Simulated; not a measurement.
# TaHBr2: from a guess to a relaxed structure, part 3 of 3

The task: take a trial cell of TaHBr2 to zero force and stress.

DFT PBE, scalar-relativistic, plane waves, PAW.

### Step 6. Final relaxation

The end of the coarse run is made exact in the group found at a tolerance of 0.06 Å and reduced to its primitive cell.

Input file input.yaml:

```yaml
crystal:
  lattice:
    - [4.8030956242, 0.0, 0.0]
    - [0.0, 4.8030956242, 0.0]
    - [0.0, 0.0, 3.1845776419]
  atoms:
    - { symbol: Ta, position: [0.0, 0.0, 0.0], spin: 1.21 }
    - { symbol: H, position: [0.5, 0.5, 0.0], spin: -0.79 }
    - { symbol: Br, position: [0.0, 0.5, 0.5] }
    - { symbol: Br, position: [0.5, 0.0, 0.5] }
basis:
  ecutwfc: 420
kpoints:
  mp_grid: { grid: [10, 10, 14] }
hamiltonian:
  xc: pbe
scf:
  occupations: { method: gaussian, width: 0.1 }
output:
  forces: true
  stress: true
  eigenvalues: true
  populations: true
  write_density: true
  write_potential: true
  elf: true
  volumetric_format: npy
magnetization:
  spin_polarized: true
relax:
  adjacent_minimum: "off"
  f_tol: 0.01
  max_steps: 80
  cell: { stress_tol: 0.05 }
```

Started as:

```bash
dft run input.yaml --threads 1 --pin off --max-ram 2560MiB --backend cpu --events-out ev --progress --plain --runs-dir out
```

Log:

```text
Warning: RAYON_NUM_THREADS=1 ignored (pool sized by the plan → 1); use --threads N
Engine: dft, aarch64-unknown-linux-gnu
Pseudopotentials: kind: paw
Pseudopotential: Ta, paw, valence charge 13, recommended cutoff 420 eV (normal), Ta.paw
Pseudopotential: H, paw, valence charge 1, recommended cutoff 420 eV (normal), H.paw
Pseudopotential: Br, paw, valence charge 7, recommended cutoff 420 eV (normal), Br.paw
Functional definition: PBE
  parameter kappa = 0.804
  parameter beta = 0.06672455060314922
  exchange = pbe_x(kappa = kappa, mu = beta*pi^2/3)
  correlation = pbe_c(beta = beta)
Crystal: 4 atoms, lattice volume = 73.467 Å³
Basis set: ecut = 420 eV, 1431 PW (Γ), exchange–correlation on 72×72×48 points (8 copies of the dense FFT grid, shifted against one another)
Bands: 19, of which v1, the nominal top of the filled ones, is band 14 counted from 1 (13 counted from 0)
Symmetry: 16 space group operations
Space group: P4/mmm (ITA 123), of the structure as read, at distance tolerance 4.2e-5 Å
Magnetic group: BNS 123.339 (UNI 999), of the structure as read, at distance tolerance 4.2e-5 Å
k-points: 168 of 1400
Non-local potential: Ta, projectors of the file, l = 0: 3, l = 1: 2, l = 2: 2, l = 3: 1
Non-local potential: H, projectors of the file, l = 0: 2, l = 1: 1
Non-local potential: Br, projectors of the file, l = 0: 2, l = 1: 2, l = 2: 2
PAW form: soft (Blöchl's): semilocal exchange-correlation on the pseudo side does not see the compensation charge
PAW one-centre angular grid: Ta, 590 points (default); XC on 64 Gauss nodes
PAW one-centre angular grid: H, 110 points (default); XC on 64 Gauss nodes
PAW one-centre angular grid: Br, 110 points (default); XC on 64 Gauss nodes
Starting moments: Σ|m| = 2 μB on 2 of 4 sites
Initial wavefunctions: pseudopotential atomic-orbital guess
Functional: x = pbe(κ = 0.804, μ = 0.2195149727645171), c = pbe(β = 0.06672455060314922)
SCF iter   1: F=—  HF=-15512.365566 eV  |F-HF|=—  |Δ(HF+E_count)|=         —  Δρ=3.04e-2 (↑3.00e-2 ↓3.04e-2)  dr2=6.23e0  dr2_m=3.19e-2  M=0.203 μB ∫|m|=1.912 μB  β_m=0.30  ethr=3.10e-3  ⟨swp⟩=5.8  Hψ=33558  notcnv=0
Mixer restart at iter 1: flushing history
preconditioner: auto → Kerker (q_TF=auto, 2.323 Å⁻¹)  [metal: Δε(μ)=0.003 eV  Ē_g=7.552 eV  σ=0.100 eV  W_gap=0.01  n_scr=10 (ndim 8)  ℏωp=19.4 eV  f_vac=0.000  D(μ)=2.91/eV (n_scr^D=22)]
spin=Collinear: Kerker preconditioning applied to the charge; magnetization (m = ρ↑ − ρ↓) channel mixes plain (no charge-response kernel on spin).
SCF iter   2: F=—  HF=-15512.037014 eV  |F-HF|=—  |Δ(HF+E_count)|=   3.29e-1  Δρ=2.12e-2 (↑2.03e-2 ↓2.12e-2)  dr2=3.04e0  dr2_m=2.16e-2  M=0.218 μB ∫|m|=1.947 μB  β_m=0.62  ethr=3.10e-3  ⟨swp⟩=2.1  Hψ=11077  notcnv=0  defer=140
SCF iter   3: F=—  HF=-15511.334561 eV  |F-HF|=—  |Δ(HF+E_count)|=   7.02e-1  Δρ=4.29e-3 (↑4.29e-3 ↓3.67e-3)  dr2=6.64e-2  dr2_m=2.56e-3  M=0.314 μB ∫|m|=2.036 μB  β_m=0.81  ethr=3.10e-3  ⟨swp⟩=3.3  Hψ=13511  notcnv=0  defer=140
SCF iter   4: F=—  HF=-15511.393102 eV  |F-HF|=—  |Δ(HF+E_count)|=         —  Δρ=2.56e-3 (↑1.72e-3 ↓2.56e-3)  dr2=1.13e-2  dr2_m=1.43e-3  M=0.443 μB ∫|m|=2.143 μB  β_m=0.81  ethr=2.37e-4  ⟨swp⟩=2.7  Hψ=13512  notcnv=0  defer=147
Mixer restart at iter 4: flushing history
SCF iter   5: F=—  HF=-15511.395452 eV  |F-HF|=—  |Δ(HF+E_count)|=         —  Δρ=1.28e-3 (↑1.02e-3 ↓1.28e-3)  dr2=1.36e-3  dr2_m=6.28e-4  M=0.485 μB ∫|m|=2.186 μB  β_m=0.81  ethr=4.03e-5  ⟨swp⟩=2.4  Hψ=10245  notcnv=0  defer=151
Mixer restart at iter 5: flushing history
SCF iter   6: F=—  HF=-15511.396112 eV  |F-HF|=—  |Δ(HF+E_count)|=   6.60e-4  Δρ=7.36e-4 (↑7.36e-4 ↓7.21e-4)  dr2=2.36e-4  dr2_m=2.93e-4  M=0.515 μB ∫|m|=2.217 μB  β_m=0.91  ethr=4.86e-6  ⟨swp⟩=2.2  Hψ=9946  notcnv=0  defer=151
SCF iter   7: F=—  HF=-15511.396736 eV  |F-HF|=—  |Δ(HF+E_count)|=   6.24e-4  Δρ=2.62e-4 (↑2.62e-4 ↓1.61e-4)  dr2=4.34e-5  dr2_m=2.53e-5  M=0.550 μB ∫|m|=2.255 μB  β_m=0.95  ethr=8.42e-7  ⟨swp⟩=2.1  Hψ=11037  notcnv=0  defer=151
SCF iter   8: F=—  HF=-15511.396774 eV  |F-HF|=—  |Δ(HF+E_count)|=   3.84e-5  Δρ=8.56e-5 (↑5.31e-5 ↓8.56e-5)  dr2=9.04e-6  dr2_m=2.39e-6  M=0.561 μB ∫|m|=2.265 μB  β_m=0.98  ethr=1.55e-7  ⟨swp⟩=2.3  Hψ=10570  notcnv=0  defer=151
SCF iter   9: F=—  HF=-15511.396784 eV  |F-HF|=—  |Δ(HF+E_count)|=   9.84e-6  Δρ=2.60e-5 (↑1.76e-5 ↓2.60e-5)  dr2=3.75e-6  dr2_m=9.02e-8  M=0.565 μB ∫|m|=2.270 μB  β_m=0.99  ethr=3.23e-8  ⟨swp⟩=2.0  Hψ=9916  notcnv=0  defer=151
SCF iter  10: F=—  HF=-15511.396783 eV  |F-HF|=—  |Δ(HF+E_count)|=   3.93e-7  Δρ=2.18e-5 (↑2.18e-5 ↓1.07e-5)  dr2=4.03e-7  dr2_m=1.47e-7  M=0.565 μB ∫|m|=2.270 μB  β_m=0.99  ethr=1.34e-8  ⟨swp⟩=2.0  Hψ=9098  notcnv=0  defer=151
SCF iter  11: F=—  HF=-15511.396784 eV  |F-HF|=—  |Δ(HF+E_count)|=   1.55e-7  Δρ=5.68e-6 (↑5.68e-6 ↓3.14e-6)  dr2=2.05e-8  dr2_m=1.05e-8  M=0.566 μB ∫|m|=2.271 μB  β_m=1.00  ethr=1.44e-9  ⟨swp⟩=2.0  Hψ=10020  notcnv=0  defer=151
SCF iter  12: F=-15511.396784 eV  HF=-15511.396784 eV  |F-HF|=1.58e-9  |Δ(HF+E_count)|=   1.31e-8  Δρ=1.38e-6 (↑1.38e-6 ↓7.66e-7)  dr2=1.56e-9  dr2_m=5.25e-10  M=0.566 μB ∫|m|=2.271 μB  ethr=7.31e-11  ⟨swp⟩=9.6  Hψ=42754  notcnv=0
SCF 1 converged in 12 iterations: F = -15511.396784 eV  dr2 = 1.56e-9
relax step   1: F+E_penalty+E_count = -15511.39678367 eV  Δ(F+E_penalty+E_count) = +0.000e0 eV  max|allowed force component| = 3.727e-29 eV/Å  Δτ_max = 0.0000 Å  P = -0.347 GPa  Ω = 73.467 Å³  (12 SCF iters, dr2 threshold 1.00e-7 eV, accepted)
[... 16 lines left out ...]
relax step   2: F+E_penalty+E_count = -15511.39705193 eV  Δ(F+E_penalty+E_count) = -2.683e-4 eV  max|allowed force component| = 5.226e-30 eV/Å  Δτ_max = 0.0000 Å  P = +0.178 GPa  Ω = 72.838 Å³  energy of the carried Pulay correction = +1.845e-4 eV  (8 SCF iters, dr2 threshold 4.00e-7 eV, accepted)
[... 11 lines left out ...]
relax step   3: F+E_penalty+E_count = -15511.39756733 eV  Δ(F+E_penalty+E_count) = -5.154e-4 eV  max|allowed force component| = 7.272e-31 eV/Å  Δτ_max = 0.0000 Å  P = -0.011 GPa  Ω = 73.039 Å³  energy of the carried Pulay correction = +1.250e-4 eV  (7 SCF iters, dr2 threshold 4.00e-7 eV, accepted)
[... 11 lines left out ...]
relax step   4: F+E_penalty+E_count = -15511.39744196 eV  Δ(F+E_penalty+E_count) = +1.254e-4 eV  max|allowed force component| = 2.293e-30 eV/Å  Δτ_max = 0.0000 Å  P = -0.011 GPa  Ω = 73.039 Å³  stress off target by 1.18e-2 GPa  SCF on the basis re-selected at this cell (its energy is not comparable with the rows above)  (7 SCF iters)
basis re-selected at this cell: Δ(F+E_penalty+E_count) = +1.254e-4 eV, ΔP = -0.000 GPa vs the last step (what re-selecting the basis moved, of the pressure what is left beyond the Pulay correction that the steps carried, after the strain that the cell walked since its last selection, with what the two solves' SCF thresholds leave and, on support functions, any second-order correction that the steps lacked; it is no measure of the basis error at this ecutwfc). This SCF's stress stands 1.18e-2 GPa from its target on what of the cell is left free (relax.cell.stress_tol is 5.00e-2 GPa) and its largest allowed force component is 2.29e-30 eV/Å (relax.f_tol is 1.00e-2 eV/Å): within both
SCF converged after 7 iterations
Magnetization: 0.5196 μB (14.2598 up, 13.7402 down)
Absolute magnetization: 2.2156 μB (∫|ρ↑−ρ↓|, with the PAW one-centre terms)
Spin contamination: 0.8655 ħ² per cell (⟨S²⟩ above its minimum at these occupations)
Per-site moments (μB) at R_I (Å): [(0.9425144217875798, 1.1863746663658723), (-0.7122259907807238, 1.1863746663658723), (-0.047401003658749594, 1.1863746663658723), (-0.04740100365874931, 1.1863746663658723)]
Free energy (F): -15511.397442 eV
Harris-Foulkes:  -15511.397442 eV  (|F-HF|=3.64e-12)
Internal energy: -15511.383267 eV  (E = F + TS)
E sigma→0 (E₀):  -15511.390355 eV
Entropy (-TS):   -0.014175 eV (-3.544 meV/atom)
Fermi energy:    9.858560 eV
--- Per-component energies (eV) ---
  E_band       = -207.898114
  E_kinetic    = 644.655535
  E_local      = -1349.594071  (includes V_loc(G=0)·N_el)
  E_nonlocal   = 156.050139
  E_hartree    = 448.534231
  E_xc         = -753.923136
  E_vxc        = -419.900487  (∫ρ·V_xc dr)
  E_paw        = -12890.207560  (= ΣΔE_a)
  E_vpaw       = -136.176962  (= ΣTr[D̂ρ^β])
  E_aug_tail   = -0.000802  (compensation charges beyond the density's cutoff)
  E_ewald      = -1766.897602
  E_smearing   = -0.014175  (= −TS)
  E_closure    = 0.000000  (closes the sum)
  Σ components = -15511.397442   (vs F -15511.397442, Δ=0.00e0)
--- Forces (eV/Å), atoms counted from 1 ---
  atom   1  Ta    -0.00000000    -0.00000000     0.00000000
  atom   2  H     -0.00000000     0.00000000     0.00000000
  atom   3  Br     0.00000000    -0.00000000     0.00000000
  atom   4  Br    -0.00000000     0.00000000     0.00000000
  max |Σ_I F_I| component: 3.45e-30 eV/Å
--- Stress (GPa, compression-positive) ---
       -0.011835       0.000000       0.000000
        0.000000      -0.011835      -0.000000
        0.000000      -0.000000      -0.010221
  P = ⅓ Tr σ = -0.0113 GPa (-0.113 kbar)
--- Band table (eV; the first three rows and the last of 336) ---
  k-point 0 ↑: bands = ["-59.5199", "-26.1805", "-26.1805", "-25.7357", "-7.6979", "-6.6007", "3.5069", "3.5069", "6.3380", "6.5253", "6.5253", "7.2688", "8.0341", "8.4267", "9.1528", "10.1174", "10.3055", "10.3055", "10.5747"]
  k-point 1 ↑: bands = ["-59.5193", "-26.1789", "-26.1789", "-25.7507", "-7.6536", "-6.5640", "3.4906", "3.4906", "6.3884", "6.5348", "6.5348", "6.7683", "7.5307", "8.4655", "9.5384", "10.3629", "10.3629", "10.4748", "10.7752"]
  k-point 2 ↑: bands = ["-59.5176", "-26.1743", "-26.1743", "-25.7926", "-7.5257", "-6.4582", "3.4414", "3.4414", "5.4732", "6.5465", "6.5711", "6.5711", "7.0510", "8.5775", "10.0244", "10.5345", "10.5345", "11.0593", "11.3256"]
  k-point 167 ↓: bands = ["-59.0578", "-25.5850", "-25.4265", "-25.4265", "-6.3413", "-6.3413", "3.3659", "3.4199", "3.4199", "4.6466", "6.3240", "6.7879", "8.0719", "9.0862", "9.6034", "9.6034", "9.7525", "11.2088", "14.4844"]
--- Relaxed structure (3 steps of the walk, 3 accepted, 1 SCFs on fresh bases) ---
  F+E_penalty+E_count = -15511.39744196 eV   max|allowed force component| = 2.293e-30 eV/Å   (the final SCF, on the basis selected at the relaxed cell)
  cell:  # Å, volume = 73.0386 Å³
    - [4.797919192086987, 2.2086672053234185e-34, -1.877367124524906e-33]
    - [2.2086672053234185e-34, 4.797919192086987, -8.834668821293674e-34]
    - [-1.391183751741384e-33, -5.857615796805826e-34, 3.17283016495494]
  atoms:
    - { symbol: Ta, position: [-1.736652477083313e-35, 1.618395645498384e-34, 6.484624714421298e-35] }
    - { symbol: H, position: [0.5, 0.5, -1.1930912173265257e-35] }
    - { symbol: Br, position: [-1.9383156170377416e-36, 0.5, 0.4999999999999999] }
    - { symbol: Br, position: [0.5, -1.487608288712403e-34, 0.4999999999999999] }
--- Löwdin populations: 4 sites ---
  site symbol       q [e]    m [muB]
     0     Ta     12.6053     1.3769
     1      H      1.1131    -0.8112
     2     Br      7.0445    -0.0452
     3     Br      7.0445    -0.0452
  spilling = 0.006879 (of n_electrons = 28.000000)
```

It took 2.9 min on 1 thread of Arm Neoverse V1, shared host; peak memory 0.63 GiB.

Relaxation path:

```csv
step,E - E(step 1) (eV/cell),largest force component (eV/Å),pressure (GPa),volume (Å³)
1,0.0000,0.0000,-0.35,73.47
2,-0.0003,0.0000,0.18,72.84
3,-0.0008,0.0000,-0.01,73.04
4,-0.0007,0.0000,-0.01,73.04
```

Step 1 is the start. Step 4 repeats the geometry before it on a plane-wave basis chosen anew for that cell, so its energy need not be comparable with the rows above.

|  | before | after | change |
| --- | --- | --- | --- |
| a (Å) | 4.803 | 4.798 | -0.1 % |
| b (Å) | 4.803 | 4.798 | -0.1 % |
| c (Å) | 3.185 | 3.173 | -0.4 % |
| volume (Å³/atom) | 18.37 | 18.26 | -0.6 % |
| shortest distance (Å) | 2.881 | 2.876 | -0.2 % |
| space group (0.01 Å) | P4/mmm | P4/mmm | same |

The run keeps the 16 symmetry operations of the start, so it could not have lowered the symmetry.

Site by site:

```
atom  moment in the atom's sphere (μB)  Löwdin electrons
 Ta1                              0.94             12.61
  H2                             -0.71              1.11
 Br3                             -0.05              7.04
 Br4                             -0.05              7.04
```

The Löwdin counts miss 0.19 of the 28 electrons, which the atomic orbitals do not span, so they are no charges.

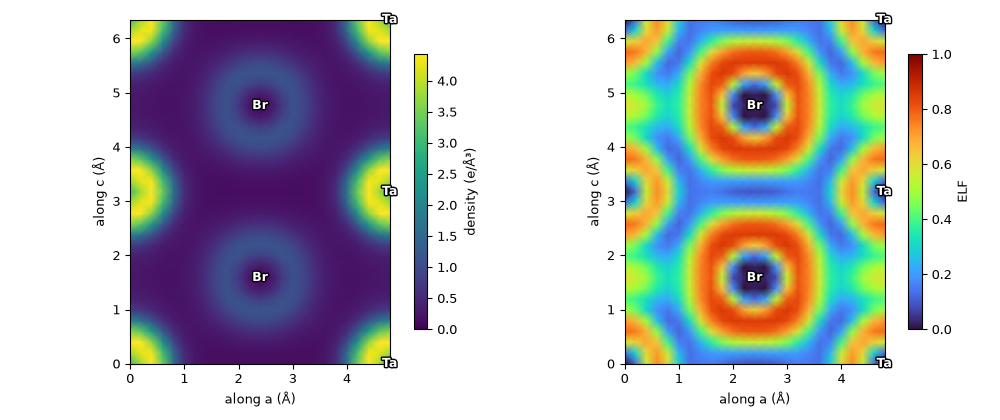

Density (left) and ELF (right) in a lattice plane of the grid's cell (edges 4.80 and 3.17 Å, at 0.000 of the third edge), which holds Ta and Br. Only atoms in the plane are labelled. Both are smooth fields of the valence electrons: close to the nuclei they are not physical.

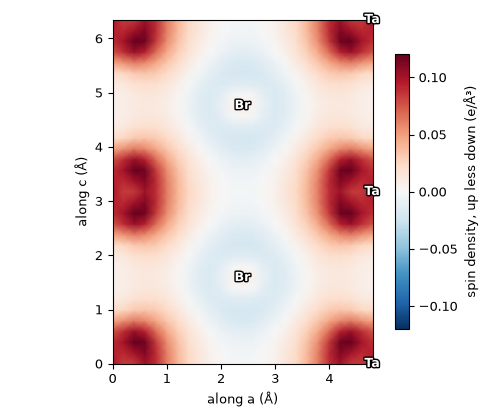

Spin density in a lattice plane of the grid's cell (edges 4.80 and 3.17 Å, at 0.000 of the third edge), which holds Ta and Br.

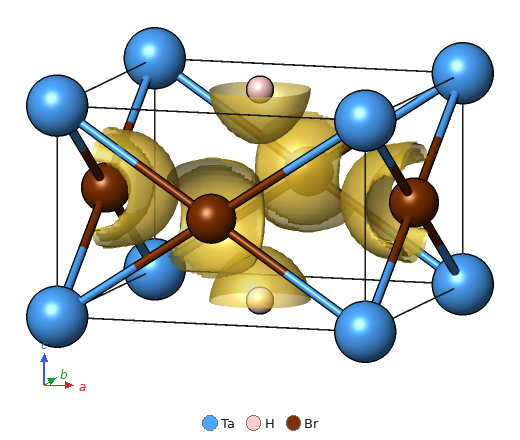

Surface of ELF = 0.85, drawn in one cell.

Maxima of ELF outside the ion cores: 1.00 at H; 0.91 beside Br, off the lines to its neighbours, 0.8 Å from Br; 0.59 on the Ta–Ta line, 1.6 Å from Ta.

### Step 7. Summary of results

What follows sums up all 3 parts. Changes of volume or cell count from the first structure of part 1.

| quantity | value |
| --- | --- |
| symmetry at the end (tolerance 0.05 Å) | space group P4/mmm (No. 123) |
| conventional cell | a = 4.798 Å, b = 4.798 Å, c = 3.173 Å, α = 90.00°, β = 90.00°, γ = 90.00° |
| volume | 18.26 Å³/atom |
| energy over the elements (uncorrected; H, N, O, F and Cl as molecules) | +0.77 eV/atom |
| gap on the mesh | none (metal) |
| total moment | 0.52 μB/cell |

**Reading.** The space group P4/mmm (No. 123) is kept, and the volume per atom shrinks by 22.0 % from the first guess. With a positive formation energy it can't be a ground state. No finished test with a distortion of lower symmetry is shown, so the end may be a saddle point. The runs treat Ta without spin-orbit coupling. Other magnetic orders were not searched.
